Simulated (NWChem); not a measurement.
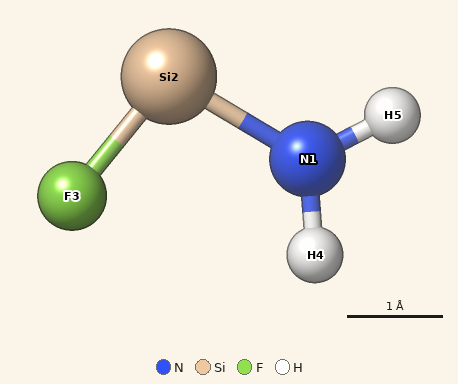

Fig. 1: The structure as given in the input (ball-and-stick view, seen on its broad side; atoms are numbered from 1 in the order of the input). Bond lengths as drawn: F–Si 1.62 Å, H–N 1.01 Å and N–Si 1.70 Å.

**Run report: SiNH2F, excited-state calculation (part 1 of 2)**

System: SiNH2F.
Method: TDDFT (LC-BLYP)/MINI, RKS (NWChem 7.3.0).

The geometry comes from this level: PBE0-D4/def2-TZVP.

Log:
```
Northwest Computational Chemistry Package (NWChem) 7.3.0
             --------------------------------------------------------

           Job information
           ---------------

    nwchem branch   = 7.3.0
    use scalapack   = T
    input           = fh2nsi.nw
    prefix          = fh2nsi.
    data base       = ./fh2nsi.db
    status          = startup
    nproc           =        1

           Memory information
           ------------------

    heap     =     72089598 doubles =      550.0 Mbytes
    stack    =     72089595 doubles =      550.0 Mbytes
    global   =    144179200 doubles =     1100.0 Mbytes (distinct from heap & stack)
    total    =    288358393 doubles =     2200.0 Mbytes
    verify   = yes
    hardfail = no

           Directory information
           ---------------------

  0 permanent = .
  0 scratch   = .

                                NWChem Input Module
                                -------------------

                                      FH2NSi
                                      ------
 CS  symmetry detected

                             Geometry "geometry" -> ""
                             -------------------------

 Output coordinates in a.u. (scale by  1.000000000 to convert to a.u.)

  No.       Tag          Charge          X              Y              Z
 ---- ---------------- ---------- -------------- -------------- --------------
    1 N                    7.0000     0.85249988     2.37289714     0.00000000
    2 Si                  14.0000    -1.19293797    -0.10933497     0.00000000
    3 F                    9.0000     0.85832439    -2.38724508     0.00000000
    4 H                    1.0000     2.75603137     2.22440219     0.00000000
    5 H                    1.0000     0.25268148     4.18121309     0.00000000

      Atomic Mass
      -----------

      N                 14.003070
      Si                27.976930
      F                 18.998400
      H                  1.007825

 Effective nuclear repulsion energy (a.u.)     101.7763937242

            Nuclear Dipole moment (a.u.)
            ----------------------------
        X                 Y               Z
 ---------------- ---------------- ----------------
    -0.0000000000     0.0000000000     0.0000000000

      Symmetry information
      --------------------

 Group name             Cs
 Group number              2
 Group order               2
 No. of unique centers     5

      Symmetry unique atoms

     1    2    3    4    5

            XYZ format geometry
            -------------------
     5
 geometry
 N                     0.45112354     1.25568318     0.00000000
 Si                   -0.63127563    -0.05785758     0.00000000
 F                     0.45420574    -1.26327579     0.00000000
 H                     1.45842910     1.17710303     0.00000000
 H                     0.13371329     2.21260284     0.00000000

 ==============================================================================
                                internuclear distances
 ------------------------------------------------------------------------------
       center one      |      center two      | atomic units |       a.u.
 ------------------------------------------------------------------------------
    2 Si               |   1 N                |     3.21641  |     3.21641
    3 F                |   2 Si               |     3.06538  |     3.06538
    4 H                |   1 N                |     1.90931  |     1.90931
    5 H                |   1 N                |     1.90520  |     1.90520
 ------------------------------------------------------------------------------
                         number of included internuclear distances:          4
 ==============================================================================

 ==============================================================================
                                 internuclear angles
 ------------------------------------------------------------------------------
        center 1       |       center 2       |       center 3       |  degrees
 ------------------------------------------------------------------------------
    2 Si               |   1 N                |   4 H                |   125.03
    2 Si               |   1 N                |   5 H                |   122.16
    4 H                |   1 N                |   5 H                |   112.81
    1 N                |   2 Si               |   3 F                |    98.51
 ------------------------------------------------------------------------------
                            number of included internuclear angles:          4
 ==============================================================================

 Summary of "ao basis" -> "" (spherical)
 ------------------------------------------------------------------------------
       Tag                 Description            Shells   Functions and Types
 ---------------- ------------------------------  ------  ---------------------
 *                            MINI                    on all atoms

 Summary of "cd basis" -> "" (spherical)
 ------------------------------------------------------------------------------
       Tag                 Description            Shells   Functions and Types
 ---------------- ------------------------------  ------  ---------------------
 *                  weigend coulomb fitting           on all atoms

                                 NWChem DFT Module
                                 -----------------

                                      FH2NSi

                      Basis "ao basis" -> "ao basis" (spherical)
                      -----
  [basis functions not shown]

 Summary of "ao basis" -> "ao basis" (spherical)
 ------------------------------------------------------------------------------
       Tag                 Description            Shells   Functions and Types
 ---------------- ------------------------------  ------  ---------------------
 N                            MINI                   3        5   2s1p
 Si                           MINI                   5        9   3s2p
 F                            MINI                   3        5   2s1p
 H                            MINI                   1        1   1s

                      Basis "cd basis" -> "cd basis" (spherical)
                      -----
  [basis functions not shown]

 Summary of "cd basis" -> "cd basis" (spherical)
 ------------------------------------------------------------------------------
       Tag                 Description            Shells   Functions and Types
 ---------------- ------------------------------  ------  ---------------------
 N                  weigend coulomb fitting         15       49   6s4p3d1f1g
 Si                 weigend coulomb fitting         17       51   8s4p3d1f1g
 F                  weigend coulomb fitting         15       49   6s4p3d1f1g
 H                  weigend coulomb fitting          5       11   3s1p1d

 Summary of "ao basis" -> "ao basis" (spherical)
 ------------------------------------------------------------------------------
       Tag                 Description            Shells   Functions and Types
 ---------------- ------------------------------  ------  ---------------------
 N                            MINI                   3        5   2s1p
 Si                           MINI                   5        9   3s2p
 F                            MINI                   3        5   2s1p
 H                            MINI                   1        1   1s

      Symmetry analysis of basis
      --------------------------

        a'         17
        a"          4

  int_init: cando_txs set to always be  F
  Caching 1-el integrals

            General Information
            -------------------
          SCF calculation type: DFT
          Wavefunction type:  closed shell.
          No. of atoms     :     5
          No. of electrons :    32
           Alpha electrons :    16
            Beta electrons :    16
          Charge           :     0
          Spin multiplicity:     1
          Use of symmetry is: off; symmetry adaption is: on
          Maximum number of iterations:  50
          This is a Direct SCF calculation.
          AO basis - number of functions:    21
                     number of shells:    13
          A Charge density fitting basis will be used.
          CD basis - number of functions:   171
                     number of shells:    57
          Convergence on energy requested:  1.00D-06
          Convergence on density requested:  1.00D-05
          Convergence on gradient requested:  5.00D-04

              XC Information
              --------------
                     Hartree-Fock (Exact) Exchange  1.000
                   CAM-Becke88 Exchange Functional  1.000
              Lee-Yang-Parr Correlation Functional  1.000

           Range-Separation Parameters
           ---------------------------
           Alpha           :  0.00
           Beta            :  1.00
           Gamma           :  0.33
           Short-Range HF  :     F

             Grid Information
             ----------------
          Grid used for XC integration:  coarse
          Radial quadrature: Mura-Knowles
          Angular quadrature: Lebedev.
          Tag              B.-S. Rad. Rad. Pts. Rad. Cut. Ang. Pts.
          ---              ---------- --------- --------- ---------
          N                   0.65       35           7.0       302
          Si                  1.10       70           8.0       302
          F                   0.50       35           9.0       302
          H                   0.35       35           9.0       302
          Grid pruning is: on
          Number of quadrature shells:   210
          Spatial weights used:  Erf1

          Convergence Information
          -----------------------
          Convergence aids based upon iterative change in
          total energy or number of iterations.
          Levelshifting, if invoked, occurs when the
          HOMO/LUMO gap drops below (HL_TOL):  1.00D-02
          DIIS, if invoked, will attempt to extrapolate
          using up to (NFOCK): 10 stored Fock matrices.

                    Damping( 0%)  Levelshifting(0.5)       DIIS
                  --------------- ------------------- ---------------
          dE  on:    start            ASAP                start
          dE off:    2 iters         50 iters            50 iters

      Screening Tolerance Information
      -------------------------------
          Density screening/tol_rho:  1.00D-10
          AO Gaussian exp screening on grid/accAOfunc:  14
          CD Gaussian exp screening on grid/accCDfunc:  20
          XC Gaussian exp screening on grid/accXCfunc:  20
          Schwarz screening/accCoul:  1.00D-08

      Superposition of Atomic Density Guess
      -------------------------------------

 Sum of atomic energies:        -441.08167393

      Non-variational initial energy
      ------------------------------

 Total energy =    -441.746985
 1-e energy   =    -814.267796
 2-e energy   =     270.744417
 HOMO         =      -0.264079
 LUMO         =       0.011336

      Symmetry analysis of molecular orbitals - initial
      -------------------------------------------------

  Numbering of irreducible representations:

     1 a'          2 a"

  Orbital symmetries:

     1 a'          2 a'          3 a'          4 a'          5 a'
     6 a'          7 a"          8 a'          9 a'         10 a'
    11 a'         12 a"         13 a'         14 a'         15 a"
    16 a'         17 a"         18 a'         19 a'         20 a'
    21 a'

   Time after variat. SCF:      0.2

      3 Center 2 Electron Integral Information
      ----------------------------------------
          Maximum number of 3-center 2e- integrals is:           75411.
            This is reduced with Schwarz screening to:           48564.
            Incore requires a per proc buffer size of:           48565.
          Minimum dble words available (all nodes) is:       144176788
                   This is reduced (for later use) to:       144027764
                      proc 0 Suggested buffer size is:           48565
                         Max Suggested buffer size is:           48565
                              no. integral batches is:            1000

          Incore memory use for 3-center 2e- integrals is turned off.

     ---------------------------------------------
      Total Density - Mulliken Population Analysis
     ---------------------------------------------

    Atom       Charge   Shell Charges
 -----------   ------   -------------------------------------------------------
    1 N    7     8.16   1.99  1.67  4.49
    2 Si  14    12.87   2.00  2.00  1.69  5.96  1.22
    3 F    9     9.73   2.00  1.95  5.78
    4 H    1     0.63   0.63
    5 H    1     0.61   0.61
   Time prior to 1st pass:      0.2

 Grid_pts file          = ./fh2nsi.gridpts.0
 Record size in doubles =  12289        No. of grid_pts per rec  =   3070
 Max. records in memory =     24        Max. recs in file   = *********

           Memory utilization after 1st SCF pass:
           Heap Space remaining (MW):       38.24            38238094
          Stack Space remaining (MW):       72.09            72089244

   convergence    iter        energy       DeltaE   RMS-Dens  Diis-err    time
 ---------------- ----- ----------------- --------- --------- ---------  ------
 d= 0,ls=0.0,diis     1   -442.1543116439 -5.44D+02  5.57D-02  3.09D-01     0.5
 d= 0,ls=0.0,diis     2   -442.1962778481 -4.20D-02  2.10D-02  1.32D-01     0.7
 d= 0,ls=0.0,diis     3   -442.2203754510 -2.41D-02  3.60D-03  1.41D-03     0.8
 d= 0,ls=0.0,diis     4   -442.2206182117 -2.43D-04  1.44D-03  6.65D-04     1.0
 d= 0,ls=0.0,diis     5   -442.2207270788 -1.09D-04  3.51D-04  7.32D-06     1.1
  Resetting Diis
 d= 0,ls=0.0,diis     6   -442.2207298539 -2.78D-06  5.61D-05  1.00D-07     1.3
 d= 0,ls=0.0,diis     7   -442.2207299138 -5.99D-08  6.91D-06  3.86D-09     1.5

         Total DFT energy =     -442.220729913806
      One electron energy =     -815.438279967796
           Coulomb energy =      309.954811333170
    Exchange-Corr. energy =      -38.513655003407
 Nuclear repulsion energy =      101.776393724225

 Numeric. integr. density =       31.999971704007

     Total iterative time =      1.3s

                  Occupations of the irreducible representations
                  ----------------------------------------------

                     irrep           alpha         beta
                     --------     --------     --------
                     a'               13.0         13.0
                     a"                3.0          3.0

                       DFT Final Molecular Orbital Analysis
                       ------------------------------------

 Vector    1  Occ=2.000000D+00  E=-6.523769D+01  Symmetry=a'
              MO Center= -6.3D-01, -5.8D-02, -1.6D-16, r^2= 4.8D-03
   Bfn.  Coefficient  Atom+Function         Bfn.  Coefficient  Atom+Function
  ----- ------------  ---------------      ----- ------------  ---------------
     6      0.988270  2 Si s                  7      0.045976  2 Si s
```

Timing: the NWChem run behind this (5 atoms in its input) took 7.2 s (wall time) on one thread of Intel Xeon Platinum 8259CL (Skylake/Cascade Lake). The command was `nwchem fh2nsi.nw > fh2nsi.out`. The host was shared, so the time is rough.
